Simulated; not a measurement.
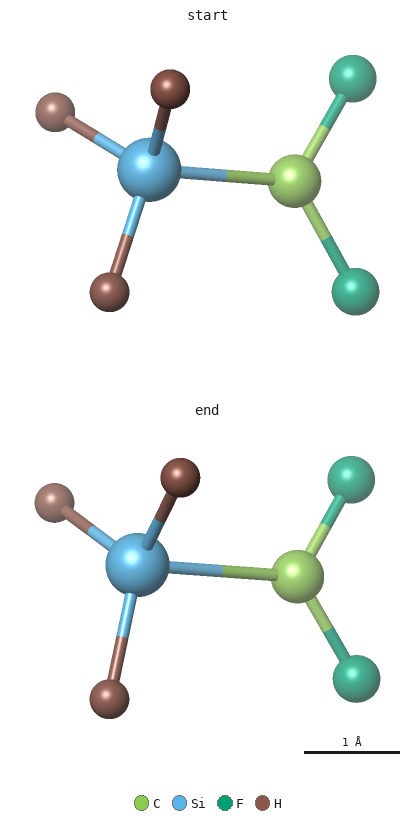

The structure of CH3F2Si (charge +1) before (top) and after (bottom) a relaxation, at one scale.

The picture is a ball-and-stick view, seen at a tilt.



These are results of RKS PBE-D4/def2-SVP, not measurements. (force threshold 0.03 eV/Å; at most 250 steps)

### Summarise the run.

After 5 accepted moves (7 points after the start) the energy has fallen by 0.895 eV. Largest force component: 5.7 eV/Å at the start, 0.022 eV/Å at the end. The line search rejected the trial steps at points 4, 6 of the run, counted from 0. The atom that moves furthest after the best rigid fit is the Si atom (0.15 Å). By element the largest moves are Si 0.15 Å, H 0.14 Å, F 0.08 Å, C 0.04 Å. Some distances before and after: C–Si 1.799 → 1.980 Å, C–F 1.350 → 1.266 Å, H–Si 1.420 → 1.498 Å. Bond angles that change, for instance: C–Si–H 108.6° → 99.4°, C–Si–H 108.6° → 99.5°, H–Si–H 110.7° → 117.6°.

Timing: the run behind this (7 atoms in its input) took 14 s (wall time) on 2 threads of Intel Xeon Platinum 8259CL. Command: `dft run in.yaml --threads 2 --pin off --events-out ev --progress --plain --max-ram 4352MiB`. The host was shared, and the program was a development build.
